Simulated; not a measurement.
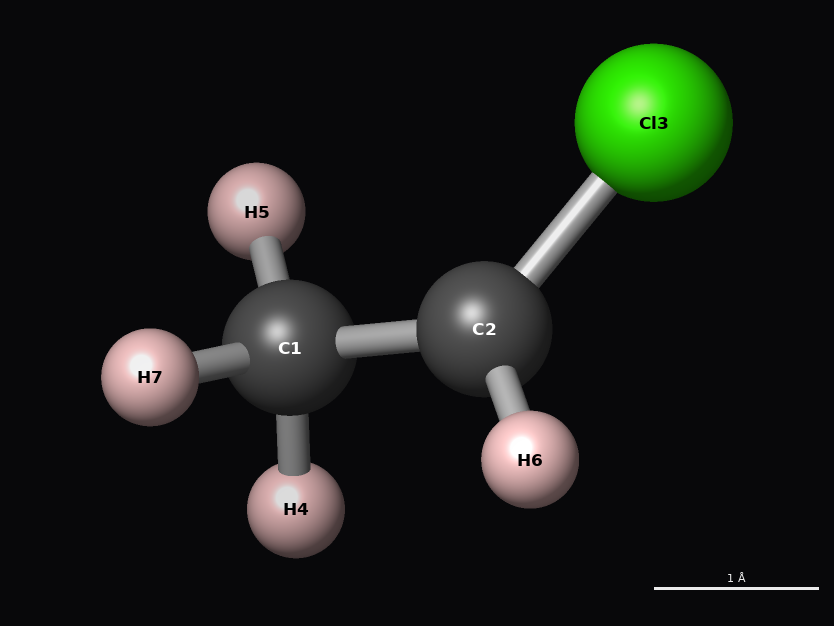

Charge +1, singlet. Computed geometry: PBE-D4/def2-SVP optimisation. No frequency run is at hand to confirm it as a minimum.

What is the geometry at C2?

C2 has 3 neighbours (C1 at 1.44, Cl3 at 1.64, H6 at 1.11 Å); the arrangement is trigonal planar.

What is the geometry at C1?

C1 has 4 neighbours (C2 at 1.44, H4 at 1.12, H5 at 1.10, H7 at 1.12 Å); the arrangement is tetrahedral.

Run time: the run behind this (7 atoms in its input) took 9.5 s of wall time on 2 threads of Arm Neoverse V2. The host was shared, and the program was a development build.
